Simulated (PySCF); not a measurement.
**C₆H₉ClSi: density, localisation and related maps**

```xyz
17

C     1.7478   -0.2282   -1.4559
C     1.3435   -0.4631   -0.2275
Si    1.1769   -1.4811    1.3182
C     0.5668    0.2689    0.8411
C    -0.8751    0.5597    0.6097
Cl   -1.7324    0.8362    2.1436
C    -1.3681    1.3537   -0.5610
C    -1.6680   -0.1163   -0.4609
H     2.3243   -0.9507   -2.0129
H     1.5303    0.6969   -1.9731
H     0.1924   -2.5459    1.3342
H     2.3060   -1.5755    2.2241
H     1.0865    1.1299    1.2573
H    -2.1763    2.0517   -0.4048
H    -0.6381    1.6802   -1.2855
H    -1.1417   -0.7929   -1.1178
H    -2.6817   -0.4117   -0.2387
```

Geometry: GFN2-xTB.

Method: PBE0/pcSseg-1, SCF density, gas phase, non-relativistic in PySCF 2.14.0.

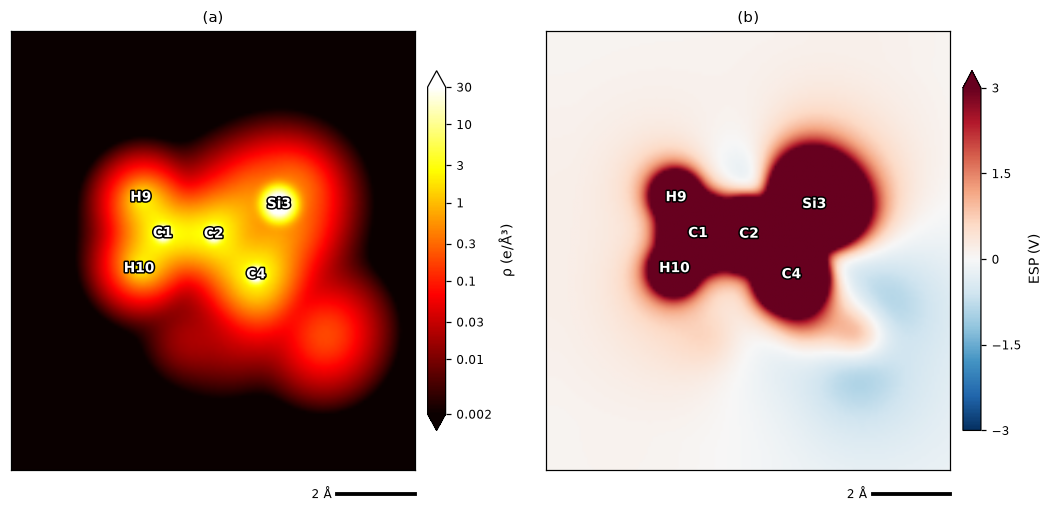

Figure 1. (a) total electron density; (b) molecular electrostatic potential on the plane of atoms C2, Si3 and C4.

What does the map show?

Answer.
- The section cuts through C, Si and H sites.
- C–C (1.31 Å): ρ is about 2.3 e/Å³ halfway.
- C–Si (1.86 Å): the density is about 0.85 e/Å³ at the midpoint.
- C–H (1.08 Å): ρ is about 2 e/Å³ halfway.
- C–C (1.51 Å): ρ at the midpoint is about 1.6 e/Å³.
- C–Si (1.91 Å): the density is about 0.81 e/Å³ at the midpoint.
- In this plane, outside the dense part of the molecule, the potential is most negative (−0.9 V) near Cl6, which lies off the plane.

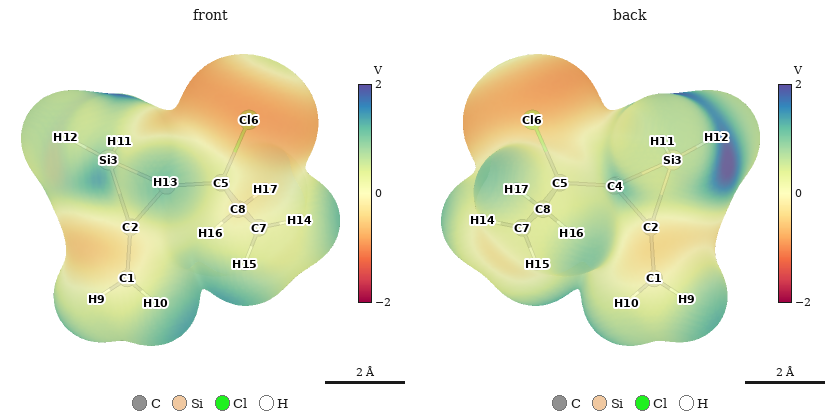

Figure 2. The molecular electrostatic potential painted on the density surface at 0.004 e/bohr³, seen from the front and from behind; red is negative and blue positive.

Describe the electrostatic potential map.

Answer. The most negative region (about −0.9 V) lies over Cl6, the most positive (about +1.9 V) over Si3. Cl6 shows a σ-hole: about +0.4 V at the tip opposite its bond, against about −0.8 V on its flanks.

Run time: the PBE0/pcSseg-1 NMR shielding run behind this (17 atoms in its input) took 78 s of wall time on one thread of Arm Neoverse N1, with a peak memory of 0.86 GiB. The host was shared, so the time is rough.
